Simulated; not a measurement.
# EuH₄: geometry relaxation (part 1 of 4)

The run: geometry relaxation of EuH₄ (P1, 10 atoms in the cell). Method and program: DFT PBE, scalar-relativistic, plane waves, PAW.

The structure was made by a generator, so it may or may not be a known phase. The run did not end well. Figures and captions count atoms from 1; the log counts them from 0 in places.

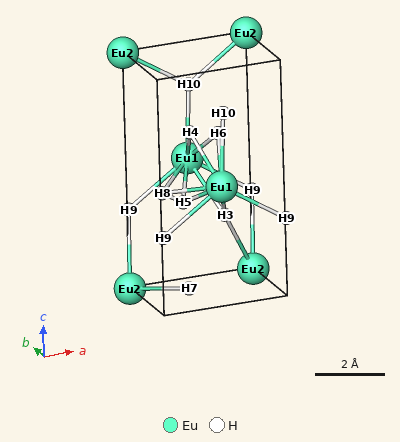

Fig. 1: The starting structure (ball-and-stick view of the cell of the calculation, seen slightly off an axis; atoms are numbered from 1 in the order of the input).

Input file
```yaml
crystal:
  lattice:
    - [3.8011041472, 0.0, 0.0]
    - [0.1637843045, 3.9231121215, 0.0]
    - [0.6626805959, 0.7842308187, 6.8795689213]
  atoms:
    - { symbol: Eu, position: [0.5057362496, 0.0320098949, 0.5007664273], spin: 6.84 }
    - { symbol: Eu, position: [0.9815724081, 0.9208292532, 0.005320708], spin: 6.84 }
    - { symbol: H, position: [0.6754961477, 0.600355497, 0.2985203695] }
    - { symbol: H, position: [0.3872532434, 0.4978245412, 0.6844122497] }
    - { symbol: H, position: [0.3302232384, 0.5481370185, 0.3863600009] }
    - { symbol: H, position: [0.6123732667, 0.4855577123, 0.663970777] }
    - { symbol: H, position: [0.3150672273, 0.3909142798, 0.041312069] }
    - { symbol: H, position: [0.1574716819, 0.5265272417, 0.4421926163] }
    - { symbol: H, position: [0.0228687945, 0.0482965542, 0.3215145992] }
    - { symbol: H, position: [0.5119377424, 0.9495480074, 0.8222968499] }
basis:
  ecutwfc: 420
kpoints:
  mp_grid: { grid: [4, 4, 4] }
hamiltonian:
  xc: pbe
scf:
  occupations: { method: gaussian, width: 0.1 }
  lower_state_search: "off"
output:
  forces: true
  stress: true
  eigenvalues: true
  populations: true
magnetization:
  spin_polarized: true
relax:
  adjacent_minimum: "off"
  f_tol: 0.04
  max_steps: 70
  cell: { stress_tol: 0.4 }
```

Run as:
```bash
dft run input.yaml --threads 1 --pin off --max-ram 2560MiB --backend cpu --events-out ev --progress --plain --runs-dir out
```

Log
```
Eu: projections on atomic orbitals take those of the free atom [Kr 4d10] 4f7 5s2 5p6 5d0 6s2, of charge +0.00 (hamiltonian.pseudopotentials.projection_atoms); the dataset's partial waves leave at most 1.0e-3 of an orbital's norm unspanned inside its sphere
Engine: dft, x86_64-unknown-linux-gnu
Pseudopotentials: kind: paw
Pseudopotential: Eu, paw, valence charge 17, recommended cutoff 420 eV (normal), Eu.paw
Pseudopotential: H, paw, valence charge 1, recommended cutoff 420 eV (normal), H.paw
Functional definition: PBE
  parameter kappa = 0.804
  parameter beta = 0.06672455060314922
  exchange = pbe_x(kappa = kappa, mu = beta*pi^2/3)
  correlation = pbe_c(beta = beta)
Crystal: 10 atoms, lattice volume = 102.589 Å³
Basis set: ecut = 420 eV, 2013 PW (Γ), exchange–correlation on 54×54×96 points (8 copies of the dense FFT grid, shifted against one another)
Bands: 38, of which v1, the nominal top of the filled ones, is band 21 counted from 1 (20 counted from 0)
Symmetry: 1 space group operations
Space group: P1 (ITA 1), of the structure as read, at distance tolerance 4.7e-5 Å
Magnetic group: BNS 1.1 (UNI 1), of the structure as read, at distance tolerance 4.7e-5 Å
k-points: 36 of 64 (time reversal used)
Non-local potential: Eu, projectors of the file, l = 0: 3, l = 1: 2, l = 2: 2, l = 3: 3
Non-local potential: H, projectors of the file, l = 0: 2, l = 1: 1
PAW form: soft (Blöchl's): semilocal exchange-correlation on the pseudo side does not see the compensation charge
PAW one-centre angular grid: Eu, 590 points (default); XC on 64 Gauss nodes
PAW one-centre angular grid: H, 110 points (default); XC on 64 Gauss nodes
Initial density: superposition of atomic densities (chi_scale 0.1, normalization cell)
Starting moments: Σ|m| = 13.68 μB on 2 of 10 sites
Initial wavefunctions: pseudopotential atomic-orbital guess
Functional: x = pbe(κ = 0.804, μ = 0.2195149727645171), c = pbe(β = 0.06672455060314922)
SCF iter   1: F=—  HF=-17657.593327 eV  |F-HF|=—  |Δ(HF+E_count)|=         —  Δρ=2.76e-1 (↑2.76e-1 ↓2.23e-1)  dr2=9.19e0  dr2_m=5.70e1  M=14.000 μB ∫|m|=14.300 μB  β_m=1.00  ethr=3.10e-3  ⟨swp⟩=6.1  Hψ=12257  notcnv=0  defer=6
preconditioner: auto → Resta (q_TF=auto, 2.351 Å⁻¹)  ε∞=4.9  [insulator: Δε(μ)=0.188 eV  Ē_g=11.373 eV  σ=0.100 eV  W_gap=0.73  n_scr=24 (ndim 8)  ℏωp=22.6 eV  f_vac=0.000  D(μ)=0.27/eV (n_scr^D=0)  ε∞_Penn≈4.9]
spin=Collinear: Resta preconditioning applied to the charge; magnetization (m = ρ↑ − ρ↓) channel mixes plain (no charge-response kernel on spin).
SCF iter   2: F=—  HF=-17644.330176 eV  |F-HF|=—  |Δ(HF+E_count)|=    1.33e1  Δρ=5.27e-2 (↑5.27e-2 ↓3.47e-2)  dr2=7.20e0  dr2_m=4.98e-1  M=13.314 μB ∫|m|=13.536 μB  β_m=0.30  ethr=3.10e-3  ⟨swp⟩=3.1  Hψ=7092  notcnv=0  defer=330
preconditioner: auto → Kerker (q_TF=auto, 2.351 Å⁻¹)  [metal: Δε(μ)=0.002 eV  Ē_g=11.317 eV  σ=0.100 eV  W_gap=0.01  n_scr=24 (ndim 8)  ℏωp=22.6 eV  f_vac=0.000  D(μ)=13.97/eV (n_scr^D=200)]
spin=Collinear: Kerker preconditioning applied to the charge; magnetization (m = ρ↑ − ρ↓) channel mixes plain (no charge-response kernel on spin).
SCF iter   3: F=—  HF=-17652.241986 eV  |F-HF|=—  |Δ(HF+E_count)|=    7.91e0  Δρ=6.18e-2 (↑6.18e-2 ↓2.35e-2)  dr2=5.00e0  dr2_m=9.41e-1  M=13.856 μB ∫|m|=14.053 μB  β_m=0.30  ethr=3.10e-3  ⟨swp⟩=3.4  Hψ=5748  notcnv=0  defer=321
SCF iter   4: F=—  HF=-17656.330594 eV  |F-HF|=—  |Δ(HF+E_count)|=    4.09e0  Δρ=4.32e-2 (↑4.32e-2 ↓9.55e-3)  dr2=1.95e0  dr2_m=4.85e-1  M=14.000 μB ∫|m|=14.241 μB  β_m=1.00  ethr=3.10e-3  ⟨swp⟩=3.6  Hψ=6242  notcnv=0  defer=330
SCF iter   5: F=—  HF=-17658.181667 eV  |F-HF|=—  |Δ(HF+E_count)|=    1.85e0  Δρ=2.75e-2 (↑2.75e-2 ↓6.67e-3)  dr2=9.55e-1  dr2_m=1.71e-1  M=13.789 μB ∫|m|=14.009 μB  β_m=0.30  ethr=3.10e-3  ⟨swp⟩=3.4  Hψ=5848  notcnv=0  defer=352
SCF iter   6: F=—  HF=-17659.478894 eV  |F-HF|=—  |Δ(HF+E_count)|=    1.30e0  Δρ=6.47e-2 (↑6.47e-2 ↓5.40e-3)  dr2=5.48e0  dr2_m=1.01e0  M=13.317 μB ∫|m|=13.542 μB  β_m=0.30  ethr=2.27e-3  ⟨swp⟩=2.9  Hψ=5368  notcnv=0  defer=343
SCF iter   7: F=—  HF=-17659.992591 eV  |F-HF|=—  |Δ(HF+E_count)|=   5.14e-1  Δρ=2.47e-2 (↑2.47e-2 ↓6.27e-3)  dr2=5.84e-1  dr2_m=1.68e-1  M=13.953 μB ∫|m|=14.177 μB  β_m=1.00  ethr=2.27e-3  ⟨swp⟩=3.2  Hψ=5059  notcnv=0  defer=327
SCF iter   8: F=—  HF=-17660.148748 eV  |F-HF|=—  |Δ(HF+E_count)|=   1.56e-1  Δρ=8.26e-3 (↑8.26e-3 ↓2.64e-3)  dr2=1.02e-1  dr2_m=1.43e-2  M=13.852 μB ∫|m|=14.075 μB  β_m=0.30  ethr=1.39e-3  ⟨swp⟩=2.9  Hψ=4703  notcnv=0  defer=328
SCF iter   9: F=—  HF=-17660.262484 eV  |F-HF|=—  |Δ(HF+E_count)|=   1.14e-1  Δρ=6.11e-3 (↑6.11e-3 ↓1.95e-3)  dr2=5.31e-2  dr2_m=1.01e-2  M=13.796 μB ∫|m|=14.020 μB  β_m=0.30  ethr=2.43e-4  ⟨swp⟩=1.9  Hψ=3663  notcnv=0  defer=329
Mixer restart at iter 9: flushing history
spin-set hold released at iteration 9 (site moments contracting): the magnetisation degrees of freedom join the quasi-Newton model from the next iteration; the mixer history was flushed
SCF iter  10: F=—  HF=-17660.334568 eV  |F-HF|=—  |Δ(HF+E_count)|=   7.21e-2  Δρ=2.02e-2 (↑2.02e-2 ↓1.62e-3)  dr2=4.95e-1  dr2_m=1.00e-1  M=13.843 μB ∫|m|=14.066 μB  β_m=0.20  ethr=1.26e-4  ⟨swp⟩=2.7  Hψ=4201  notcnv=0  defer=330  recentre
SCF iter  11: F=—  HF=-17660.311968 eV  |F-HF|=—  |Δ(HF+E_count)|=   2.26e-2  Δρ=8.38e-3 (↑8.38e-3 ↓1.62e-3)  dr2=9.66e-2  dr2_m=1.73e-2  M=13.800 μB ∫|m|=14.024 μB  β_m=0.07  ethr=1.26e-4  ⟨swp⟩=2.5  Hψ=4131  notcnv=0  defer=330
SCF iter  12: F=—  HF=-17660.335239 eV  |F-HF|=—  |Δ(HF+E_count)|=   2.33e-2  Δρ=1.39e-3 (↑1.16e-3 ↓1.39e-3)  dr2=2.56e-3  dr2_m=1.12e-3  M=13.838 μB ∫|m|=14.063 μB  β_m=0.14  ethr=1.26e-4  ⟨swp⟩=1.5  Hψ=3386  notcnv=0  defer=330
SCF iter  13: F=—  HF=-17660.370818 eV  |F-HF|=—  |Δ(HF+E_count)|=   3.56e-2  Δρ=8.06e-4 (↑8.06e-4 ↓7.97e-4)  dr2=7.71e-4  dr2_m=4.98e-4  M=13.849 μB ∫|m|=14.075 μB  β_m=0.26  ethr=6.08e-6  ⟨swp⟩=2.2  Hψ=4296  notcnv=0  defer=330
SCF iter  14: F=—  HF=-17660.373200 eV  |F-HF|=—  |Δ(HF+E_count)|=   2.38e-3  Δρ=9.52e-4 (↑9.52e-4 ↓5.24e-4)  dr2=5.23e-4  dr2_m=4.60e-4  M=13.851 μB ∫|m|=14.079 μB  β_m=0.63  ethr=1.84e-6  ⟨swp⟩=2.1  Hψ=3429  notcnv=0  defer=330
SCF iter  15: F=—  HF=-17660.373929 eV  |F-HF|=—  |Δ(HF+E_count)|=   7.29e-4  Δρ=8.85e-4 (↑8.85e-4 ↓1.82e-4)  dr2=9.28e-4  dr2_m=2.23e-4  M=13.865 μB ∫|m|=14.094 μB  β_m=0.81  ethr=1.25e-6  ⟨swp⟩=2.3  Hψ=3799  notcnv=0  defer=330
SCF iter  16: F=—  HF=-17660.374122 eV  |F-HF|=—  |Δ(HF+E_count)|=   1.93e-4  Δρ=7.17e-4 (↑7.17e-4 ↓6.03e-5)  dr2=7.30e-4  dr2_m=1.15e-4  M=13.877 μB ∫|m|=14.107 μB  β_m=0.79  ethr=1.25e-6  ⟨swp⟩=2.1  Hψ=2866  notcnv=0  defer=330
SCF iter  17: F=—  HF=-17660.374112 eV  |F-HF|=—  |Δ(HF+E_count)|=   1.02e-5  Δρ=2.70e-4 (↑2.70e-4 ↓3.31e-5)  dr2=1.21e-4  dr2_m=1.58e-5  M=13.883 μB ∫|m|=14.114 μB  β_m=0.66  ethr=1.25e-6  ⟨swp⟩=1.1  Hψ=2404  notcnv=0  defer=330
SCF iter  18: F=—  HF=-17660.374109 eV  |F-HF|=—  |Δ(HF+E_count)|=   3.17e-6  Δρ=3.59e-5 (↑3.59e-5 ↓1.70e-5)  dr2=3.80e-6  dr2_m=3.30e-7  M=13.884 μB ∫|m|=14.115 μB  β_m=0.67  ethr=2.89e-7  ⟨swp⟩=1.0  Hψ=2400  notcnv=0  defer=330
SCF iter  19: F=—  HF=-17660.374108 eV  |F-HF|=—  |Δ(HF+E_count)|=   1.15e-6  Δρ=5.59e-5 (↑5.59e-5 ↓8.33e-6)  dr2=3.64e-6  dr2_m=6.83e-7  M=13.885 μB ∫|m|=14.115 μB  β_m=0.67  ethr=9.04e-9  ⟨swp⟩=2.7  Hψ=4026  notcnv=0  defer=330
SCF iter  20: F=—  HF=-17660.374108 eV  |F-HF|=—  |Δ(HF+E_count)|=   2.18e-7  Δρ=4.61e-5 (↑4.61e-5 ↓3.94e-6)  dr2=3.03e-6  dr2_m=5.05e-7  M=13.884 μB ∫|m|=14.114 μB  β_m=0.56  ethr=8.66e-9  ⟨swp⟩=2.1  Hψ=3320  notcnv=0  defer=330
SCF iter  21: F=—  HF=-17660.374108 eV  |F-HF|=—  |Δ(HF+E_count)|=   3.32e-8  Δρ=3.02e-5 (↑3.02e-5 ↓2.79e-6)  dr2=1.29e-6  dr2_m=2.13e-7  M=13.884 μB ∫|m|=14.114 μB  β_m=0.78  ethr=7.21e-9  ⟨swp⟩=1.0  Hψ=2399  notcnv=0  defer=330
SCF iter  22: F=—  HF=-17660.374108 eV  |F-HF|=—  |Δ(HF+E_count)|=   1.94e-8  Δρ=2.22e-5 (↑2.22e-5 ↓1.59e-6)  dr2=7.03e-7  dr2_m=1.16e-7  M=13.884 μB ∫|m|=14.115 μB  β_m=0.89  ethr=3.07e-9  ⟨swp⟩=1.0  Hψ=2399  notcnv=0  defer=330
SCF iter  23: F=—  HF=-17660.374108 eV  |F-HF|=—  |Δ(HF+E_count)|=   3.09e-9  Δρ=1.79e-5 (↑1.79e-5 ↓7.24e-7)  dr2=3.97e-7  dr2_m=7.49e-8  M=13.884 μB ∫|m|=14.115 μB  β_m=0.69  ethr=1.67e-9  ⟨swp⟩=1.0  Hψ=2399  notcnv=0  defer=330
SCF iter  24: F=-17660.374108 eV  HF=-17660.374108 eV  |F-HF|=6.71e-8  |Δ(HF+E_count)|=   8.61e-9  Δρ=7.27e-6 (↑7.27e-6 ↓4.20e-7)  dr2=6.61e-8  dr2_m=1.22e-8  M=13.884 μB ∫|m|=14.115 μB  ethr=2.38e-10  ⟨swp⟩=10.9  Hψ=11920  notcnv=0
SCF 1 converged in 24 iterations: F = -17660.374108 eV  dr2 = 6.61e-8
  greatest PAW one-centre occupation: 1.000 electrons in one spin orbital (limit 2), on the Eu atom at site 1 (counted from 0), in its partial waves of l = 0
relax step   1: F+E_penalty+E_count = -17660.37410765 eV  Δ(F+E_penalty+E_count) = +0.000e0 eV  max|allowed force component| = 2.320e0 eV/Å  Δτ_max = 0.0000 Å  P = +3.822 GPa  Ω = 102.589 Å³  (24 SCF iters, dr2 threshold 1.00e-7 eV, accepted)
Crystal: 10 atoms, lattice volume = 108.138 Å³
Basis set: ecut = 420 eV, 2113 PW (Γ), exchange–correlation on 54×54×96 points (8 copies of the dense FFT grid, shifted against one another)
Initial density: handed on by an earlier stage of this run
Starting moments: Σ|m| = 13.68 μB on 2 of 10 sites; this step starts from the density that it was given
Initial wavefunctions: those handed on with the density
iter 1 solved again at ethr=2.87e-3 eV; its pass at ethr=3.10e-3 eV (dr2=1.20e0 eV) is discarded
SCF iter   1: F=—  HF=-17652.585174 eV  |F-HF|=—  |Δ(HF+E_count)|=         —  Δρ=1.28e-1 (↑1.28e-1 ↓1.02e-1)  dr2=1.20e0  dr2_m=1.30e1  M=14.000 μB ∫|m|=14.246 μB  β_m=0.30  ethr=2.87e-3  ⟨swp⟩=1.2  Hψ=16802  notcnv=0
preconditioner: auto → Resta (q_TF=auto, 2.330 Å⁻¹)  ε∞=4.6  [insulator: Δε(μ)=0.177 eV  Ē_g=11.568 eV  σ=0.100 eV  W_gap=0.78  n_scr=26 (ndim 8)  ℏωp=22.0 eV  f_vac=0.012  D(μ)=0.52/eV (n_scr^D=2)  ε∞_Penn≈4.6]
spin=Collinear: Resta preconditioning applied to the charge; magnetization (m = ρ↑ − ρ↓) channel mixes plain (no charge-response kernel on spin).
SCF iter   2: F=—  HF=-17656.407667 eV  |F-HF|=—  |Δ(HF+E_count)|=    3.82e0  Δρ=8.89e-2 (↑8.89e-2 ↓7.57e-2)  dr2=6.63e-1  dr2_m=6.59e0  M=13.839 μB ∫|m|=14.046 μB  β_m=0.56  ethr=2.87e-3  ⟨swp⟩=3.1  Hψ=6411  notcnv=0
preconditioner: auto → Kerker (q_TF=auto, 2.330 Å⁻¹)  [metal: Δε(μ)=0.017 eV  Ē_g=11.591 eV  σ=0.100 eV  W_gap=0.09  n_scr=26 (ndim 8)  ℏωp=22.0 eV  f_vac=0.012  D(μ)=5.95/eV (n_scr^D=52)]
spin=Collinear: Kerker preconditioning applied to the charge; magnetization (m = ρ↑ − ρ↓) channel mixes plain (no charge-response kernel on spin).
SCF iter   3: F=—  HF=-17661.111930 eV  |F-HF|=—  |Δ(HF+E_count)|=    4.70e0  Δρ=6.45e-2 (↑6.45e-2 ↓3.01e-2)  dr2=3.45e0  dr2_m=1.71e0  M=13.958 μB ∫|m|=14.181 μB  β_m=0.50  ethr=1.58e-3  ⟨swp⟩=3.7  Hψ=7933  notcnv=0  defer=214
SCF iter   4: F=—  HF=-17660.899817 eV  |F-HF|=—  |Δ(HF+E_count)|=   2.12e-1  Δρ=3.71e-2 (↑3.71e-2 ↓8.32e-3)  dr2=1.23e0  dr2_m=3.89e-1  M=14.000 μB ∫|m|=14.263 μB  β_m=0.41  ethr=1.58e-3  ⟨swp⟩=3.9  Hψ=7133  notcnv=0  defer=338
SCF iter   5: F=—  HF=-17660.775161 eV  |F-HF|=—  |Δ(HF+E_count)|=   1.25e-1  Δρ=2.99e-2 (↑2.99e-2 ↓3.77e-3)  dr2=1.13e0  dr2_m=2.28e-1  M=13.927 μB ∫|m|=14.141 μB  β_m=0.56  ethr=1.58e-3  ⟨swp⟩=3.7  Hψ=5398  notcnv=0  defer=342
SCF iter   6: F=—  HF=-17660.699209 eV  |F-HF|=—  |Δ(HF+E_count)|=   7.60e-2  Δρ=8.29e-3 (↑8.29e-3 ↓2.01e-3)  dr2=1.16e-1  dr2_m=1.85e-2  M=13.889 μB ∫|m|=14.103 μB  β_m=0.63  ethr=1.58e-3  ⟨swp⟩=3.1  Hψ=4479  notcnv=0  defer=335
SCF iter   7: F=—  HF=-17660.693362 eV  |F-HF|=—  |Δ(HF+E_count)|=   5.85e-3  Δρ=1.77e-3 (↑1.77e-3 ↓5.89e-4)  dr2=7.26e-3  dr2_m=9.07e-4  M=13.920 μB ∫|m|=14.135 μB  β_m=0.80  ethr=2.75e-4  ⟨swp⟩=2.1  Hψ=3815  notcnv=0  defer=328
SCF iter   8: F=—  HF=-17660.693189 eV  |F-HF|=—  |Δ(HF+E_count)|=   1.72e-4  Δρ=2.35e-3 (↑2.35e-3 ↓2.64e-4)  dr2=8.40e-3  dr2_m=1.35e-3  M=13.913 μB ∫|m|=14.129 μB  β_m=0.80  ethr=1.73e-5  ⟨swp⟩=1.8  Hψ=3527  notcnv=0  defer=328
SCF iter   9: F=—  HF=-17660.692725 eV  |F-HF|=—  |Δ(HF+E_count)|=   4.65e-4  Δρ=4.47e-4 (↑4.47e-4 ↓1.35e-4)  dr2=7.27e-4  dr2_m=4.35e-5  M=13.922 μB ∫|m|=14.139 μB  β_m=0.80  ethr=1.73e-5  ⟨swp⟩=1.1  Hψ=2422  notcnv=0  defer=328
SCF iter  10: F=—  HF=-17660.692657 eV  |F-HF|=—  |Δ(HF+E_count)|=   6.77e-5  Δρ=3.20e-4 (↑3.20e-4 ↓7.12e-5)  dr2=2.39e-4  dr2_m=2.31e-5  M=13.924 μB ∫|m|=14.141 μB  β_m=0.88  ethr=1.73e-6  ⟨swp⟩=1.0  Hψ=2511  notcnv=0  defer=328
SCF iter  11: F=—  HF=-17660.692641 eV  |F-HF|=—  |Δ(HF+E_count)|=   1.58e-5  Δρ=2.36e-4 (↑2.36e-4 ↓2.56e-5)  dr2=8.13e-5  dr2_m=1.36e-5  M=13.928 μB ∫|m|=14.145 μB  β_m=0.74  ethr=5.70e-7  ⟨swp⟩=2.2  Hψ=3399  notcnv=0  defer=328
SCF iter  12: F=—  HF=-17660.692638 eV  |F-HF|=—  |Δ(HF+E_count)|=   3.34e-6  Δρ=8.73e-5 (↑8.73e-5 ↓1.34e-5)  dr2=9.63e-6  dr2_m=1.81e-6  M=13.927 μB ∫|m|=14.144 μB  β_m=0.87  ethr=1.93e-7  ⟨swp⟩=1.0  Hψ=2412  notcnv=0  defer=328
SCF iter  13: F=—  HF=-17660.692638 eV  |F-HF|=—  |Δ(HF+E_count)|=   8.55e-8  Δρ=2.03e-5 (↑2.03e-5 ↓6.82e-6)  dr2=1.23e-6  dr2_m=8.97e-8  M=13.927 μB ∫|m|=14.144 μB  β_m=0.80  ethr=2.29e-8  ⟨swp⟩=1.2  Hψ=2440  notcnv=0  defer=328
SCF iter  14: F=—  HF=-17660.692638 eV  |F-HF|=—  |Δ(HF+E_count)|=   3.89e-7  Δρ=8.44e-5 (↑8.44e-5 ↓4.33e-6)  dr2=1.06e-5  dr2_m=1.75e-6  M=13.927 μB ∫|m|=14.144 μB  β_m=0.51  ethr=2.38e-9  ⟨swp⟩=12.6  Hψ=14502  notcnv=0  recentre
iter 15 did not close the SCF: its close was put off until two iterations running show no level that it waits for move by more than its bar (scf_convergence_deferred on its scf_iter line)
SCF iter  15: F=-17660.692638 eV  HF=-17660.692638 eV  |F-HF|=5.84e-8  |Δ(HF+E_count)|=   3.85e-7  Δρ=4.96e-6 (↑4.96e-6 ↓3.14e-6)  dr2=1.53e-7  dr2_m=4.22e-9  M=13.927 μB ∫|m|=14.144 μB  β_m=0.60  ethr=2.38e-9  ⟨swp⟩=3.7  Hψ=9256  notcnv=0
SCF iter  16: F=-17660.692638 eV  HF=-17660.692638 eV  |F-HF|=3.77e-7  |Δ(HF+E_count)|=   1.72e-8  Δρ=1.45e-5 (↑1.45e-5 ↓1.37e-6)  dr2=3.78e-7  dr2_m=5.04e-8  M=13.927 μB ∫|m|=14.144 μB  ethr=3.64e-10  ⟨swp⟩=3.1  Hψ=7961  notcnv=0
SCF 2 converged in 16 iterations: F = -17660.692638 eV  dr2 = 3.78e-7
[... from here on the iterations of each SCF are left out, up to the last one ...]
relax step   2: F+E_penalty+E_count = -17660.69263752 eV  Δ(F+E_penalty+E_count) = -3.185e-1 eV  max|allowed force component| = 7.946e-1 eV/Å  Δτ_max = 0.1919 Å  P = +2.001 GPa  Ω = 108.138 Å³  energy of the carried Pulay correction = -7.236e-3 eV  (16 SCF iters, dr2 threshold 1.00e-6 eV, accepted)
[... from here on the SCF iterations and repeated set-up lines of each step are left out, up to the last step ...]
SCF 3 converged in 13 iterations: F = -17660.953750 eV  dr2 = 7.35e-7
relax step   3: F+E_penalty+E_count = -17660.95375026 eV  Δ(F+E_penalty+E_count) = -2.611e-1 eV  max|allowed force component| = 3.230e-1 eV/Å  Δτ_max = 0.1904 Å  P = +0.512 GPa  Ω = 111.704 Å³  energy of the carried Pulay correction = -1.169e-2 eV  (13 SCF iters, dr2 threshold 1.00e-6 eV, accepted)
SCF 4 converged in 15 iterations: F = -17661.152588 eV  dr2 = 1.78e-7
relax step   4: F+E_penalty+E_count = -17661.15258786 eV  Δ(F+E_penalty+E_count) = -1.988e-1 eV  max|allowed force component| = 3.501e-1 eV/Å  Δτ_max = 0.1952 Å  P = -0.423 GPa  Ω = 113.943 Å³  energy of the carried Pulay correction = -1.441e-2 eV  (15 SCF iters, dr2 threshold 1.00e-6 eV, accepted)
SCF 5 converged in 13 iterations: F = -17661.325385 eV  dr2 = 6.49e-7
relax step   5: F+E_penalty+E_count = -17661.32538499 eV  Δ(F+E_penalty+E_count) = -1.728e-1 eV  max|allowed force component| = 5.123e-1 eV/Å  Δτ_max = 0.1915 Å  P = -0.977 GPa  Ω = 114.297 Å³  energy of the carried Pulay correction = -1.483e-2 eV  (13 SCF iters, dr2 threshold 1.00e-6 eV, accepted)
SCF 6 converged in 15 iterations: F = -17661.465598 eV  dr2 = 1.20e-7
relax step   6: F+E_penalty+E_count = -17661.46559785 eV  Δ(F+E_penalty+E_count) = -1.402e-1 eV  max|allowed force component| = 4.008e-1 eV/Å  Δτ_max = 0.2000 Å  P = -0.485 GPa  Ω = 112.249 Å³  energy of the carried Pulay correction = -1.236e-2 eV  (15 SCF iters, dr2 threshold 1.00e-6 eV, accepted)
SCF 7 converged in 14 iterations: F = -17661.589543 eV  dr2 = 6.43e-7
relax step   7: F+E_penalty+E_count = -17661.58954303 eV  Δ(F+E_penalty+E_count) = -1.239e-1 eV  max|allowed force component| = 3.203e-1 eV/Å  Δτ_max = 0.1792 Å  P = +0.410 GPa  Ω = 109.825 Å³  energy of the carried Pulay correction = -9.360e-3 eV  (14 SCF iters, dr2 threshold 1.00e-6 eV, accepted)
SCF 8 converged in 14 iterations: F = -17661.697290 eV  dr2 = 4.63e-8
```

The PBE cell relaxation behind this (10 atoms in its input) was stopped at its time limit after 8.5 min of wall time on one thread of Intel Xeon 6975P-C (Granite Rapids), with a peak memory of 0.52 GiB. The host was shared, and the program was a development build.
